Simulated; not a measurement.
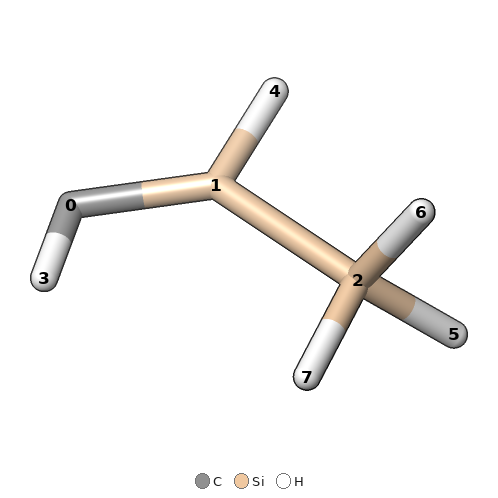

Starting geometry of the run. Atoms are numbered from 0, in the order of the input.

The calculation was set up as follows.

```yaml
crystal:
  periodic: [false, false, false]
  atoms:
    - {symbol: C, position_ang: [-1.573397, 0.726424, -2.160855]}
    - {symbol: Si, position_ang: [-0.392097, 1.006560, -0.913394]}
    - {symbol: Si, position_ang: [0.123808, -0.146001, 1.099265]}
    - {symbol: H, position_ang: [-2.178984, -0.189135, -1.925977]}
    - {symbol: H, position_ang: [0.563134, 2.189175, -0.991691]}
    - {symbol: H, position_ang: [1.537619, -0.710545, 1.253943]}
    - {symbol: H, position_ang: [-0.066377, 0.607023, 2.417270]}
    - {symbol: H, position_ang: [-0.769584, -1.364590, 1.249473]}
basis:
  gaussian: {orbitals: def2-TZVPD}
total_charge: -1
hamiltonian: {xc: pbe0, dispersion: d4}
relax: {f_tol: 0.005, max_steps: 200}
```

Command:

```sh
dft run in.yaml --threads 2 --pin off --events-out ev --progress --plain --max-ram 4352MiB
```

Output (its end):

```
mean field -16864.13749001 eV, -619.7456218348 hartree, gradient 2.6e-5 eV, S^2 0.000000; 1 other end points of the search recorded, 0 dependent functions left out
the calculation of the forces begins
reference -16864.13753437 eV, -619.7456234652 hartree; 20, 20 occupied and 148, 148 virtual orbitals, 1021 factors
Total energy: -16864.31261095 eV, -619.7520574108 hartree
Atom 0 at    -1.551309     0.710190    -2.121683 Å, force     0.001948    -0.000190     0.003039 eV/Å
Atom 1 at    -0.383238     1.005847    -0.896169 Å, force     0.000050     0.000971    -0.000149 eV/Å
Atom 2 at     0.111954    -0.150294     1.089352 Å, force    -0.000321     0.000962    -0.001761 eV/Å
Atom 3 at    -2.154551    -0.188080    -1.905151 Å, force    -0.001788    -0.001933    -0.001333 eV/Å
Atom 4 at     0.551327     2.178331    -0.980035 Å, force     0.000442     0.000901    -0.000298 eV/Å
Atom 5 at     1.510618    -0.698216     1.224131 Å, force    -0.000103    -0.000530     0.000295 eV/Å
Atom 6 at    -0.065707     0.610525     2.379348 Å, force     0.000313    -0.000361     0.000362 eV/Å
Atom 7 at    -0.774971    -1.349391     1.238241 Å, force    -0.000542     0.000182    -0.000154 eV/Å
Dipole moment:     0.499867    -0.275208     0.983994 e Å
```

Cost: the PBE0-D4/def2-TZVPD run behind this (8 atoms in its input) took 29 s on 2 threads of Arm Neoverse V1. The host was shared, and the program was a development build.
